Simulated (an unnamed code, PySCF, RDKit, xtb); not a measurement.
# Solving Si2H2O, step by step, part 2 of 3

Task: start from the formula Si2H2O, draw up candidate structures, narrow them down in stages, and characterise the one that lies lowest at 298.15 K.

xtb, the unnamed code and PySCF; isolated molecules. The steps go on from the part before.

### 5 Refinement at PBE0-D3(BJ)/def2-SVP

4 candidates are relaxed at PBE0-D3(BJ)/def2-SVP (chosen among the lowest in one piece, with other spins of them); 1 did not finish. The first, c495a:

Contents of start.xyz:

```xyz
5
H2OSi2
O      0.092697    -2.512129     1.706935
Si    -1.194113    -1.722294     2.023789
Si     1.140651    -1.276260     0.726042
H      1.003908    -0.149998     1.692673
H      0.070215    -0.889506    -0.236415
```

Contents of run.py:

```python
from pyscf import gto, dft
from pyscf.geomopt.geometric_solver import kernel as optimise

mol = gto.M(
    atom='start.xyz',
    max_memory=1860,
    verbose=3,
    basis='def2-svp',
    charge=0,
)

mf = dft.RKS(mol, xc='pbe0')
mf = mf.density_fit(auxbasis='def2-universal-jkfit')
mf.disp = 'd3bj'
mf.max_cycle = 100
mf.conv_tol = 1e-10
mf.grids.level = 4
converged, mol_eq = optimise(mf, maxsteps=100, convergence_set='GAU_TIGHT')
print('converged:', converged)
print(mol_eq.tostring())

mf.reset(mol_eq)
mol = mol_eq
mf.kernel()
if not mf.converged:
    mf = mf.newton().run(mf.mo_coeff, mf.mo_occ)
etot = mf.e_tot
print('Final energy', etot)
```

The run is started by

```console
OMP_NUM_THREADS=1 python run.py
```

Standard output:

```text
#|     Arguments passed to driver run_optimizer():      |#
convergence_set           GAU_TIGHT
maxiter                   100
----------------------------------------------------------
Custom engine selected.
Bonds will be generated from interatomic distances less than 1.20 times sum of covalent radii
15 internal coordinates being used (instead of 15 Cartesians)
Internal coordinate system (atoms numbered from 1):
Distance 1-2
Distance 1-3
Distance 3-4
Distance 3-5
Angle 2-1-3
Angle 1-3-4
Angle 1-3-5
Angle 4-3-5
Dihedral 2-1-3-4
Dihedral 2-1-3-5
Translation-X 1-5
Translation-Y 1-5
Translation-Z 1-5
Rotation-A 1-5
Rotation-B 1-5
Rotation-C 1-5
> ===== Optimization Info: ====
> Job type: Energy minimization
> Maximum number of optimization cycles: 100
> Initial / maximum trust radius (Angstrom): 0.100 / 0.300
> Convergence Criteria:
> Will converge when all 5 criteria are reached:
>  |Delta-E| < 1.00e-06
>  RMS-Grad  < 1.00e-05
>  Max-Grad  < 1.50e-05
>  RMS-Disp  < 4.00e-05
>  Max-Disp  < 6.00e-05
> === End Optimization Info ===

Geometry optimization cycle 1
Cartesian coordinates (Angstrom)
 Atom        New coordinates             dX        dY        dZ
   O   0.092697  -2.512129   1.706935    0.000000  0.000000  0.000000
  Si  -1.194113  -1.722294   2.023789    0.000000  0.000000  0.000000
  Si   1.140651  -1.276260   0.726042    0.000000  0.000000 -0.000000
   H   1.003908  -0.149998   1.692673    0.000000  0.000000  0.000000
   H   0.070215  -0.889506  -0.236415    0.000000  0.000000  0.000000

WARN: Mole.unit (angstrom) is changed to Bohr

converged SCF energy = -654.800281745938
--------------- DFRKS_Scanner gradients ---------------
         x                y                z
0 O    -0.0376851823     0.0312846098     0.0061697676
1 Si     0.0277867445    -0.0309846229    -0.0014854389
2 Si    -0.0086896705     0.0140285367    -0.0011819763
3 H     0.0050560090    -0.0105090651    -0.0104585057
4 H     0.0135173592    -0.0038086338     0.0069714035
----------------------------------------------
cycle 1: E = -654.800281746  dE = -654.8  norm(grad) = 0.0702584
Step    0 : Gradient = 3.142e-02/4.937e-02 (rms/max) Energy = -654.8002817459
Hessian Eigenvalues: 2.30000e-02 5.00000e-02 5.00000e-02 ... 1.99113e-01 2.50000e-01 6.40949e-01

Geometry optimization cycle 2
Cartesian coordinates (Angstrom)
 Atom        New coordinates             dX        dY        dZ
   O   0.135538  -2.542285   1.697621    0.042841 -0.030156 -0.009314
  Si  -1.105072  -1.605936   1.935964    0.089041  0.116358 -0.087825
  Si   1.148461  -1.292135   0.728348    0.007810 -0.015875  0.002306
   H   0.940044  -0.180668   1.751494   -0.063864 -0.030670  0.058821
   H  -0.005257  -0.929423  -0.200769   -0.075472 -0.039917  0.035646
converged SCF energy = -654.808969195831
--------------- DFRKS_Scanner gradients ---------------
         x                y                z
0 O    -0.0199000294     0.0198375006     0.0019989104
1 Si     0.0113146740    -0.0197149524     0.0021299412
2 Si    -0.0031675777     0.0082031729    -0.0016273199
3 H     0.0049763487    -0.0048741806    -0.0030797172
4 H     0.0067879870    -0.0034590521     0.0005992094
----------------------------------------------
cycle 2: E = -654.808969196  dE = -0.00868745  norm(grad) = 0.0388735
Step    1 : Displace = 9.937e-02/1.708e-01 (rms/max) Trust = 1.000e-01 (=) Grad = 1.738e-02/2.817e-02 (rms/max) E (change) = -654.8089691958 (-8.687e-03) Quality = 1.391
Hessian Eigenvalues: 2.30000e-02 4.99996e-02 5.00000e-02 ... 2.01042e-01 2.04867e-01 6.07396e-01

Geometry optimization cycle 3
Cartesian coordinates (Angstrom)
 Atom        New coordinates             dX        dY        dZ
   O   0.178405  -2.584999   1.692856    0.042867 -0.042714 -0.004765
  Si  -0.953937  -1.451858   1.803422    0.151135  0.154078 -0.132542
  Si   1.144501  -1.321024   0.741247   -0.003959 -0.028888  0.012899
   H   0.835978  -0.228667   1.794571   -0.104065 -0.047999  0.043077
   H  -0.091847  -0.963487  -0.120169   -0.086589 -0.034064  0.080601
converged SCF energy = -654.813981666187
--------------- DFRKS_Scanner gradients ---------------
         x                y                z
0 O    -0.0115689974     0.0037825332     0.0041411506
1 Si     0.0199102077    -0.0092752304    -0.0060473558
2 Si    -0.0224773920     0.0138598131     0.0055177144
3 H     0.0079497355    -0.0034870222     0.0000231231
4 H     0.0061937975    -0.0049035994    -0.0036111656
----------------------------------------------
cycle 3: E = -654.813981666  dE = -0.00501247  norm(grad) = 0.0395335
Step    2 : Displace = 1.407e-01/2.524e-01 (rms/max) Trust = 1.414e-01 (+) Grad = 1.768e-02/2.698e-02 (rms/max) E (change) = -654.8139816662 (-5.012e-03) Quality = 0.742
Hessian Eigenvalues: 2.30000e-02 4.99998e-02 5.00000e-02 ... 2.01131e-01 3.57263e-01 6.36952e-01

[... 8 lines left out ...]
converged SCF energy = -654.818010375714
[... 20 lines left out ...]
converged SCF energy = -654.818131470686
[... 20 lines left out ...]
converged SCF energy = -654.819716284175
[... 20 lines left out ...]
converged SCF energy = -654.820266203842
[... 20 lines left out ...]
converged SCF energy = -654.821024267474
[... 20 lines left out ...]
converged SCF energy = -654.821316011111
[... 20 lines left out ...]
converged SCF energy = -654.820562182717
[... 21 lines left out ...]
converged SCF energy = -654.821330688558
[... 20 lines left out ...]
converged SCF energy = -654.821514907681
[... 20 lines left out ...]
converged SCF energy = -654.821617134529
[... 20 lines left out ...]
converged SCF energy = -654.821641271154
[... 20 lines left out ...]
converged SCF energy = -654.821643660722
[... 20 lines left out ...]
converged SCF energy = -654.821649716315
[... 20 lines left out ...]
converged SCF energy = -654.82164978152
[... 20 lines left out ...]
converged SCF energy = -654.821649816298
[... 7 lines left out ...]
----------------------------------------------
cycle 18: E = -654.821649816  dE = -3.47775e-08  norm(grad) = 5.33266e-05
Step   17 : Displace = 2.431e-04/3.116e-04 (rms/max) Trust = 5.203e-03 (+) Grad = 2.385e-05/4.022e-05 (rms/max) E (change) = -654.8216498163 (-3.478e-08) Quality = 0.513
Hessian Eigenvalues: 1.05572e-02 2.08704e-02 5.00000e-02 ... 5.34577e-01 5.54222e-01 1.84386e+00

Geometry optimization cycle 19
Cartesian coordinates (Angstrom)
 Atom        New coordinates             dX        dY        dZ
   O   0.266103  -2.586035   1.648938   -0.001638  0.000194  0.000993
  Si  -0.831019  -1.259653   1.671241   -0.001073  0.000903  0.000275
  Si   1.274665  -1.517332   0.752907   -0.000992 -0.000537  0.000934
   H   0.605074  -0.264967   1.775790   -0.000418  0.000020  0.000151
   H  -0.220328  -0.919036   0.066992   -0.000454 -0.000080  0.000264
converged SCF energy = -654.821649802185
--------------- DFRKS_Scanner gradients ---------------
         x                y                z
0 O     0.0000693053    -0.0000900617    -0.0000124547
1 Si    -0.0000342275     0.0000729923    -0.0000052877
2 Si    -0.0000264640     0.0000339450     0.0000109754
3 H     0.0000054088    -0.0000117170    -0.0000147436
4 H     0.0000099925    -0.0000084758     0.0000081352
----------------------------------------------
cycle 19: E = -654.821649802  dE = 1.41126e-08  norm(grad) = 0.000148969
Step   18 : Displace = 1.063e-04/1.438e-04 (rms/max) Trust = 5.203e-03 (=) Grad = 6.662e-05/1.143e-04 (rms/max) E (change) = -654.8216498022 (+1.411e-08) Quality = -0.280
Poor-quality step dominated by net translation/rotation detected; will project out net forces and torques past this point.
Hessian Eigenvalues: 3.72639e-03 1.95092e-02 5.00000e-02 ... 5.28978e-01 5.94119e-01 1.80638e+00

Geometry optimization cycle 20
Cartesian coordinates (Angstrom)
 Atom        New coordinates             dX        dY        dZ
   O   0.265944  -2.585978   1.649051   -0.000159  0.000057  0.000112
  Si  -0.831122  -1.259651   1.671294   -0.000103  0.000002  0.000052
  Si   1.274588  -1.517386   0.752958   -0.000077 -0.000054  0.000050
   H   0.605060  -0.264957   1.775795   -0.000014  0.000010  0.000005
   H  -0.220332  -0.919003   0.066972   -0.000004  0.000033 -0.000020
converged SCF energy = -654.821649816288
--------------- DFRKS_Scanner gradients ---------------
         x                y                z
0 O     0.0000631523    -0.0000630277    -0.0000142175
1 Si    -0.0000341007     0.0000513300     0.0000015467
2 Si    -0.0000189004     0.0000187166     0.0000105516
3 H     0.0000054487    -0.0000091383    -0.0000130553
4 H     0.0000084058    -0.0000012257     0.0000018089
----------------------------------------------
cycle 20: E = -654.821649816  dE = -1.41026e-08  norm(grad) = 0.000114633
Step   19 : Displace = 5.309e-05/8.288e-05 (rms/max) Trust = 5.315e-05 (-) Grad = 5.076e-05/8.262e-05 (rms/max) E (change) = -654.8216498163 (-1.410e-08) Quality = 0.779
Hessian Eigenvalues: 7.33984e-03 1.83338e-02 4.94492e-02 ... 4.81309e-01 5.66897e-01 1.79646e+00

Geometry optimization cycle 21
Cartesian coordinates (Angstrom)
 Atom        New coordinates             dX        dY        dZ
   O   0.265917  -2.585934   1.649066   -0.000027  0.000045  0.000015
  Si  -0.831122  -1.259761   1.671330    0.000000 -0.000110  0.000036
  Si   1.274616  -1.517388   0.752920    0.000028 -0.000002 -0.000038
   H   0.605124  -0.264935   1.775782    0.000065  0.000022 -0.000013
   H  -0.220273  -0.918973   0.066901    0.000059  0.000030 -0.000071
converged SCF energy = -654.821649827301
--------------- DFRKS_Scanner gradients ---------------
         x                y                z
0 O     0.0000461370    -0.0000218137    -0.0000178749
1 Si    -0.0000273913     0.0000153372     0.0000105985
2 Si    -0.0000036652    -0.0000031020     0.0000085053
3 H     0.0000052981    -0.0000001884    -0.0000076601
4 H     0.0000036044     0.0000064389    -0.0000069403
----------------------------------------------
cycle 21: E = -654.821649827  dE = -1.10131e-08  norm(grad) = 6.56248e-05
Step   20 : Displace = 7.555e-05/1.217e-04 (rms/max) Trust = 7.517e-05 (+) Grad = 2.839e-05/4.446e-05 (rms/max) E (change) = -654.8216498273 (-1.101e-08) Quality = 0.525
Hessian Eigenvalues: 1.67143e-02 2.42937e-02 4.99958e-02 ... 4.85841e-01 5.60171e-01 2.02711e+00

Geometry optimization cycle 22
Cartesian coordinates (Angstrom)
 Atom        New coordinates             dX        dY        dZ
   O   0.265749  -2.585892   1.649139   -0.000168  0.000042  0.000074
  Si  -0.831152  -1.259776   1.671348   -0.000031 -0.000015  0.000018
  Si   1.274578  -1.517364   0.752928   -0.000039  0.000024  0.000008
   H   0.605201  -0.264933   1.775779    0.000077  0.000002 -0.000003
   H  -0.220223  -0.919014   0.066869    0.000049 -0.000041 -0.000032
converged SCF energy = -654.821649829427
--------------- DFRKS_Scanner gradients ---------------
         x                y                z
0 O     0.0000195646    -0.0000066041    -0.0000113719
1 Si    -0.0000059027    -0.0000039062     0.0000059371
2 Si     0.0000075003     0.0000028947    -0.0000003522
3 H     0.0000036363     0.0000011291    -0.0000022292
4 H    -0.0000008116     0.0000031267    -0.0000053444
----------------------------------------------
cycle 22: E = -654.821649829  dE = -2.1264e-09  norm(grad) = 2.76456e-05
Step   21 : Displace = 7.625e-05/8.903e-05 (rms/max) Trust = 7.517e-05 (=) Grad = 9.242e-06/1.335e-05 (rms/max) E (change) = -654.8216498294 (-2.126e-09) Quality = 0.228
Hessian Eigenvalues: 1.71210e-02 2.51075e-02 4.97752e-02 ... 4.86613e-01 5.60570e-01 1.88924e+00

Geometry optimization cycle 23
Cartesian coordinates (Angstrom)
 Atom        New coordinates             dX        dY        dZ
   O   0.265638  -2.585874   1.649192   -0.000111  0.000018  0.000053
  Si  -0.831171  -1.259750   1.671349   -0.000019  0.000026  0.000001
  Si   1.274546  -1.517379   0.752947   -0.000032 -0.000015  0.000019
   H   0.605253  -0.264935   1.775757    0.000052 -0.000002 -0.000022
   H  -0.220172  -0.919036   0.066853    0.000052 -0.000022 -0.000017
converged SCF energy = -654.821649828409
--------------- DFRKS_Scanner gradients ---------------
         x                y                z
0 O     0.0000105602    -0.0000021429    -0.0000092208
1 Si     0.0000051514    -0.0000108050     0.0000027436
2 Si     0.0000064071     0.0000061435    -0.0000016851
3 H     0.0000029448     0.0000013993    -0.0000015781
4 H    -0.0000010694     0.0000020109    -0.0000036108
----------------------------------------------
cycle 23: E = -654.821649828  dE = 1.01818e-09  norm(grad) = 2.15621e-05
Step   22 : Displace = 3.666e-05/4.746e-05 (rms/max) Trust = 3.758e-05 (-) Grad = 4.230e-06/6.263e-06 (rms/max) E (change) = -654.8216498284 (+1.018e-09) Quality = -0.443
Hessian Eigenvalues: 1.71210e-02 2.51075e-02 4.97752e-02 ... 4.86613e-01 5.60570e-01 1.88924e+00
Converged! =D

converged: True
O           0.26563788       -2.58587370        1.64919231
Si         -0.83117110       -1.25975035        1.67134893
Si          1.27454607       -1.51737941        0.75294738
H           0.60525282       -0.26493544        1.77575692
H          -0.22017162       -0.91903580        0.06685270
converged SCF energy = -654.821649828415
Final energy -654.8216498284147
```

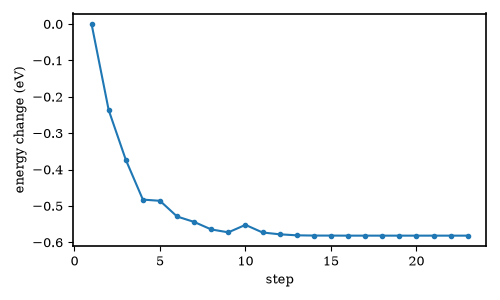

Energy along the run, all evaluated steps.

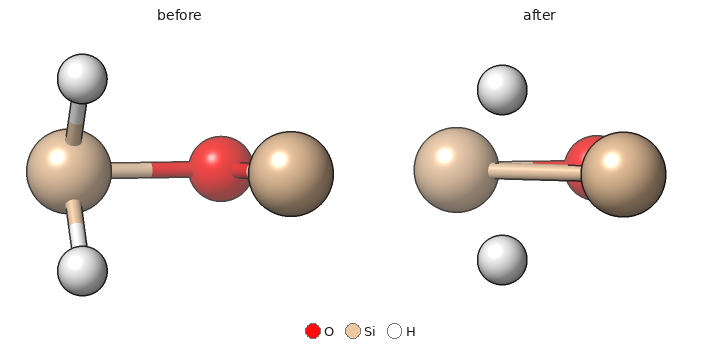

Before and after, at one scale.

After the run. Bond lengths: O1–Si2 1.721 Å, O1–Si3 1.721 Å. Angles: Si2–O1–Si3 84.4°. A long bond or contact: Si3–H4 1.750 Å. H4 bridges Si3 and Si2 (1.750 and 1.750 Å); H5 bridges Si3 and Si2 (1.750 and 1.750 Å).

### 6 Ranking at PBE0-D3(BJ)/def2-SVP

| label | spin | r2SCAN-D4/def2-SVP (kcal/mol) | PBE0-D3(BJ)/def2-SVP, relaxed (kcal/mol) | note |
| --- | --- | --- | --- | --- |
| c495a | singlet | 0.0 | 0.0 | H-bridged |
| c237 | singlet | 2.6 | 9.6 |  |
| c614a | triplet | 18.3 | 24.2 |  |

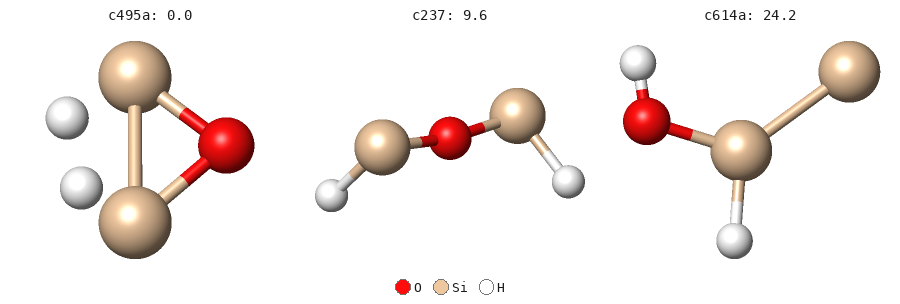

The relaxed structures, with energies at PBE0-D3(BJ)/def2-SVP in kcal/mol.

### 7 Are they minima? Harmonic frequencies

The lowest few in one piece go on as finalists. Harmonic vibrations at PBE0-D3(BJ)/def2-SVP test each finalist and give the zero-point energy and the thermal terms. The first, c495a:

Contents of input.yaml:

```yaml
crystal:
  periodic: [false, false, false]
  atoms:
    - {symbol: O, position_ang: [0.265638, -2.585874, 1.649192]}
    - {symbol: Si, position_ang: [-0.831171, -1.259750, 1.671349]}
    - {symbol: Si, position_ang: [1.274546, -1.517379, 0.752947]}
    - {symbol: H, position_ang: [0.605253, -0.264935, 1.775757]}
    - {symbol: H, position_ang: [-0.220172, -0.919036, 0.066853]}
basis:
  gaussian: {orbitals: def2-SVP}
hamiltonian: {xc: {name: PBE0}, dispersion: d3bj}
scf: {lower_state_search: off}
phonons: {}
```

The run is started by

```console
dft run input.yaml --threads 1 --pin off --max-ram 2610MiB --events-out events.jsonl --progress --plain --runs-dir runs
```

Standard output, shortened:

```text
Warning: RAYON_NUM_THREADS=1 ignored (pool sized by the plan → 1); use --threads N
Functional definition: PBE0
  name "PBE0"
[...]
600 factors; integrals over basis functions are off by at most 3.3e-4 eV
[...]
mean field -17818.49953893 eV, -654.8177802430 hartree, gradient 6.5e-6 eV, S^2 0.000000; 0 other end points of the search recorded, 0 dependent functions left out
[...]
Atom 3 at     0.605253    -0.264935     1.775757 Å, force    -0.001216    -0.002256    -0.001780 eV/Å
Atom 4 at    -0.220172    -0.919036     0.066853 Å, force     0.001245    -0.000501     0.003007 eV/Å
Dipole moment:    -0.008725     0.233596    -0.085183 e Å
Vibrations: 269.67 568.25 720.77 834.86 847.91 927.95 1173.57 1444.05 1612.95 cm⁻¹, zero-point energy 0.520732 eV
Checks for a lower state left out: stability, starts, cluster_reference, orbital_swaps, neighbouring_geometries, increment
```

It took 73 s on 1 thread of AMD EPYC (Zen 3), shared host.

### 8 Zero-point energy and free-energy terms

At 298.15 K and 1 atm, ideal gas, rigid rotor and harmonic oscillator:

| label | SMILES | spin | point group | lowest mode (cm⁻¹) | zero-point (kcal/mol) | G − E (kcal/mol) |
| --- | --- | --- | --- | --- | --- | --- |
| c495a | [H]1[Si]2[H][Si]1[O]2 ‡ | singlet | C2v | 270 | 12.0 | -4.1 |
| c237 | [SiH][O][SiH] ‡ | singlet | C2 | 146 | 11.4 | -5.8 |
| c614a | [OH][SiH][Si] ‡ | triplet | Cs | 174 | 14.5 | -3.2 |

Chiral structures get −RT ln 2 for their mirror image.

‡ marks the bonded skeleton alone, with all bonds drawn single: no Lewis structure was assigned that passes a check against the bond lengths.

### 9 The final energy

Single points at CCSD(T)/def2-TZVPP on the refined geometries decide the order.

c495a, CCSD(T)/def2-TZVPP:

Contents of input.yaml:

```yaml
crystal:
  periodic: [false, false, false]
  atoms:
    - symbol: O
      position_ang: [0.265638, -2.585874, 1.649192]
    - symbol: Si
      position_ang: [-0.831171, -1.259750, 1.671349]
    - symbol: Si
      position_ang: [1.274546, -1.517379, 0.752947]
    - symbol: H
      position_ang: [0.605253, -0.264935, 1.775757]
    - symbol: H
      position_ang: [-0.220172, -0.919036, 0.066853]
basis:
  gaussian: {orbitals: def2-TZVPP}
correlation: {method: ccsd_t, frozen_orbitals: {O: 1, Si: 5, H: 0}}
```

The run is started by

```console
dft run input.yaml --threads 1 --pin off --max-ram 2610MiB --events-out events.jsonl --progress --plain --runs-dir runs
```

Standard output, shortened:

```text
Warning: RAYON_NUM_THREADS=1 ignored (pool sized by the plan → 1); use --threads N
Functional definition: HF
  name "HF"
[...]
852 factors; integrals over basis functions are off by at most 1.1e-3 eV
[...]
mean field -17793.95899631 eV, -653.9159319359 hartree, gradient 1.6e-6 eV, S^2 0.000000; 0 other end points of the search recorded, 0 dependent functions left out
11 core orbitals not correlated: weight in the atoms' cores, before any rotation towards them, 1.000 or more for the frozen orbitals, at most 0.000 for the correlated occupied ones
reference -17793.95899631 eV, -653.9159319359 hartree; 8, 8 occupied and 124, 124 virtual orbitals, 852 factors
second order -12.52051329 eV of doubles, -0.00000000 eV of singles
cycle   1  -12.68343041 eV  change   -1.6e-1 eV  update   1.1e-1
[...]
cycle  11  -13.21803865 eV  change   -4.2e-6 eV  update   4.1e-6
perturbative correction -0.62976495 eV, -0.0231434352 hartree
Total energy: -17807.80679992 eV, -654.4248293320 hartree
```

Run time: 38 s. Hardware: 1 thread of AMD EPYC (Zen 3), shared host; peak memory 0.77 GiB.

### 10 c237 at CCSD(T)/def2-TZVPP

Contents of input.yaml:

```yaml
basis:
  gaussian:
    orbitals: def2-TZVPP
crystal:
  periodic: [false, false, false]
  atoms:
    - {symbol: O, position_ang: [-0.018014, -0.516484, 0.111068]}
    - {symbol: Si, position_ang: [-0.936137, -0.344461, 1.491408]}
    - {symbol: Si, position_ang: [0.705841, -0.820955, -1.359040]}
    - {symbol: H, position_ang: [1.218359, 0.617445, -1.595183]}
    - {symbol: H, position_ang: [0.200969, -0.657212, 2.489711]}
correlation:
  method: ccsd_t
  frozen_orbitals: {O: 1, Si: 5, H: 0}
```

The run is started by

```console
dft run input.yaml --threads 1 --pin off --max-ram 2610MiB --events-out events.jsonl --progress --plain --runs-dir runs
```

Standard output, shortened:

```text
Warning: RAYON_NUM_THREADS=1 ignored (pool sized by the plan → 1); use --threads N
[... 2 set-up lines as earlier in the session ...]
[...]
846 factors; integrals over basis functions are off by at most 8.8e-4 eV
[...]
mean field -17794.22729274 eV, -653.9257916478 hartree, gradient 2.6e-6 eV, S^2 0.000000; 0 other end points of the search recorded, 0 dependent functions left out; unrestricted orbitals would lower it
11 core orbitals not correlated: weight in the atoms' cores, before any rotation towards them, 1.000 or more for the frozen orbitals, at most 0.000 for the correlated occupied ones
reference -17794.22729274 eV, -653.9257916478 hartree; 8, 8 occupied and 124, 124 virtual orbitals, 846 factors
second order -11.80827081 eV of doubles, -0.00000000 eV of singles
cycle   1  -12.15069595 eV  change   -3.4e-1 eV  update   1.1e-1
[...]
cycle  12  -12.74124227 eV  change   -1.1e-5 eV  update   7.4e-6
perturbative correction -0.51389336 eV, -0.0188852326 hartree
Total energy: -17807.48242837 eV, -654.4129088974 hartree
```

It took 39 s on 1 thread of AMD EPYC (Zen 3), shared host; peak memory 0.76 GiB.

For c237 the log finds that unrestricted Hartree-Fock orbitals lie lower, a sign to watch the closed-shell reference there.

[end of part 2 of 3]
